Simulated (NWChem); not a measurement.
**AlOF2 (SMILES [O][Al]([F])[F]) at UMP2/6-31+G(d) (spherical functions)**

Aim: the vertical ionisation energy of AlOF2 at UMP2/6-31+G* (spherical functions), from 2 runs. 

Program for the calculation: NWChem 7.3.0.

**1. The system as given**

AlOF2 has 4 atoms, charge 0, and is taken as a doublet. SMILES: `[O][Al]([F])[F]`. The shape is that of a PBE0-D4/def2-TZVP optimisation.

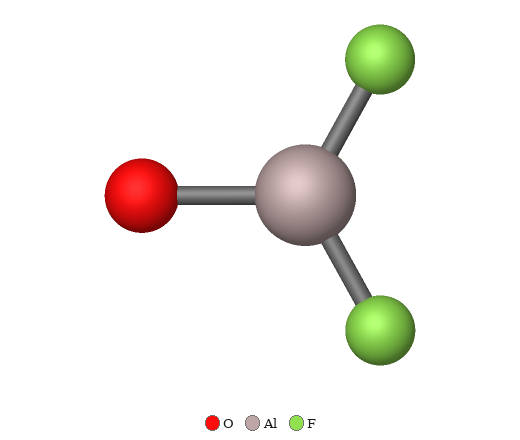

Viewed from a chosen angle; oxygen red, aluminium light grey, fluorine green.

**2. The energy at UMP2/6-31+G(d) (spherical functions)**

calc.nw reads:

```
start calc
title "AlF2O"
memory stack 880 mb heap 220 mb global 1100 mb
charge 0
geometry noautosym nocenter noautoz
  O      0.682900    -0.910900     1.260000
  Al    -0.000600     0.004300    -0.032400
  F     -1.477200    -0.401600    -0.592500
  F      0.850400     1.247900    -0.655300
end
basis spherical bse
  * library 6-31+G*
end
scf
  nopen 1
  uhf
  thresh 1e-08
  maxiter 80
  noprint "final vectors analysis"
end
mp2
  freeze core 8
  tight
end
task mp2
```

Launch:

```sh
$ nwchem calc.nw > calc.out
```

Output:

```text
[...]
  functions       =    76
[...]
  wavefunction    = UHF
[...]
         Total SCF energy =   -515.808081003127
      One electron energy =  -1016.888525931703
      Two electron energy =    351.851654774867
 Nuclear repulsion energy =    149.228790153708
                       Sz =      0.5000
                 Sz(Sz+1) =      0.7500
                      S^2 =      0.7571
[...]
          Total MP2 energy          -516.350142851130
[...]
```

Run time: 21 s. Hardware: 1 thread of Intel Xeon 6975P-C (Granite Rapids), shared host; peak memory 0.17 GiB.

**3. The singlet cation, same level**

alf2o.xyz reads:

```xyz
4
AlF2O mp2
O      0.682900    -0.910900     1.260000
Al    -0.000600     0.004300    -0.032400
F     -1.477200    -0.401600    -0.592500
F      0.850400     1.247900    -0.655300
```

alf2o.nw reads:

```
start alf2o
title "AlF2O mp2"
memory 2200 mb
charge 1
geometry noautosym nocenter noautoz
load format xyz alf2o.xyz
end
basis spherical bse
O library 6-31+G*
Al library 6-31+G*
F library 6-31+G*
end
scf
thresh 1e-08
maxiter 80
print low
end
mp2
freeze core 8
tight
end
task mp2 energy
```

Launch:

```sh
$ nwchem alf2o.nw > alf2o.out
```

Output:

```text
[...]
  functions       =    76
[...]
  wavefunction    = RHF
[...]
         Total SCF energy =   -515.261522941370
      One-electron energy =  -1005.391123823613
      Two-electron energy =    340.900810728535
 Nuclear repulsion energy =    149.228790153708
        Time for solution =     16.4s
[...]
          Total MP2 energy          -515.776338121815
[...]
```

Run time: 18 s. Hardware: 1 thread of Intel Xeon 6975P-C (Granite Rapids), shared host; peak memory 0.16 GiB.

**4. What came out**

Level: UMP2/6-31+G* (spherical functions), 8 core orbitals frozen.

```
                                                   quantity          value
                                doublet AlOF2: total energy  -516.35014 Eh
 doublet AlOF2: correlation energy (8 core orbitals frozen)     -542.1 mEh
           doublet AlOF2: ⟨S²⟩ of the reference determinant          0.757
                               singlet cation: total energy  -515.77634 Eh
singlet cation: correlation energy (8 core orbitals frozen)     -514.8 mEh
         vertical ionisation energy (to the singlet cation)      15.614 eV
```

What this shows: Removing an electron at fixed nuclei costs 15.61 eV (1507 kJ/mol). Only the singlet of the ionised species was computed; a triplet could lie lower.
